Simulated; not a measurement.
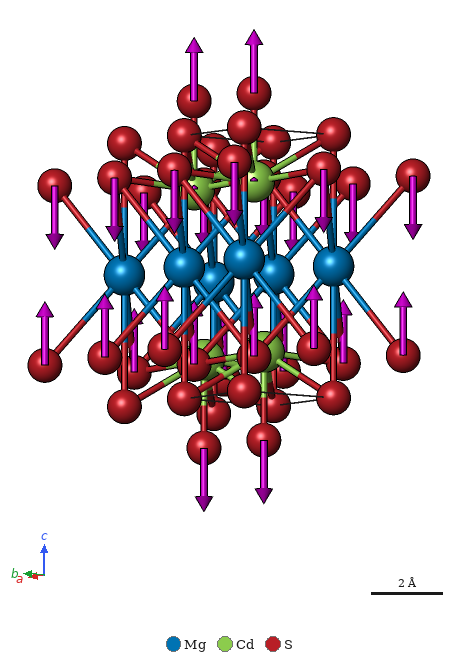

A relaxation of solid MgCd2S3 (a generated structure, set up in P-3m1) (coarse preliminary run). The starting structure is drawn; purple arrows show the displacements (the part carried along by the change of the cell is left out), at their true length.

The picture is a ball-and-stick view of the cell of the calculation, repeated 2 × 1 × 1 with one cell outlined, seen from a free direction.

Computed with DFT PBE, scalar-relativistic, plane waves, PAW.

The input:
```yaml
crystal:
  lattice:
    - [4.2427444, 0.0, 0.0]
    - [-2.1213722, 3.67432443, 0.0]
    - [0.0, 0.0, 7.45022772]
  atoms:
    - { symbol: Mg, position: [0.0, 0.0, 0.5] }
    - { symbol: Cd, position: [0.66666667, 0.33333333, 0.18575609] }
    - { symbol: Cd, position: [0.33333333, 0.66666667, 0.81424391] }
    - { symbol: S, position: [0.66666667, 0.33333333, 0.85047585] }
    - { symbol: S, position: [0.33333333, 0.66666667, 0.14952415] }
    - { symbol: S, position: [0.0, 0.0, 0.0] }
basis:
  ecutwfc: 420
kpoints:
  mp_grid: { grid: [6, 6, 4] }
hamiltonian:
  xc: pbe
scf:
  occupations: { method: gaussian, width: 0.1 }
  lower_state_search: "off"
output:
  forces: true
  stress: true
  eigenvalues: true
relax:
  adjacent_minimum: "off"
  f_tol: 0.04
  max_steps: 70
  cell: { stress_tol: 0.4 }
```

Command:
```bash
dft run input.yaml --threads 1 --pin off --max-ram 2560MiB --backend cpu --events-out ev --progress --plain --runs-dir out
```

Which element moves most?

Answer. Sulfur: up to 1.82 Å, against 0.14 Å for cadmium.

Describe the change and its energy.

Answer. After 15 accepted moves (17 points after the start) the energy has fallen by 1357 meV per atom. Largest force component: 2.8 eV/Å at the start, 0.0072 eV/Å at the end. The pressure goes from 19.70 to 0.00 GPa. The SCF was repeated twice at an unchanged geometry on a basis and grid sized afresh for the cell, which shifted the energy by 9.2 meV per atom at most. The largest moves relative to the cell, 1.82 Å, are those of S4 and S5. S4 goes along −c. By element the largest moves are S 1.82 Å, Cd 0.14 Å. Mg stays in place. Cell: a = b 4.243 → 3.827 Å (−9.8 %), c 7.450 → 9.380 Å (+25.9 %). Volume +2.4 %. Near-neighbour distances that change, for instance: Cd2–S4 2.498 → 4.832 Å, S4–S6 2.691 → 3.911 Å, Mg1–S6 3.725 → 4.690 Å, Mg1–S4 3.580 → 2.650 Å. Near contacts open, among them: Cd2–S4 (2.50 → 4.83 Å), Cd3–S5 (2.50 → 4.83 Å). Bond angles that change, for instance: S5–Cd2–S6 144.2° → 179.7°, S5–Cd2–S6 60.9° → 91.2°, Cd3–S4–Cd3 118.8° → 88.6°. The space group stays P-3m1 (No. 164). The run took 4.1 min on 1 thread of Intel(R) Xeon(R) Processor @ 2.50GHz (Skylake/Cascade Lake), with other jobs on the host, peak memory 0.45 GiB.
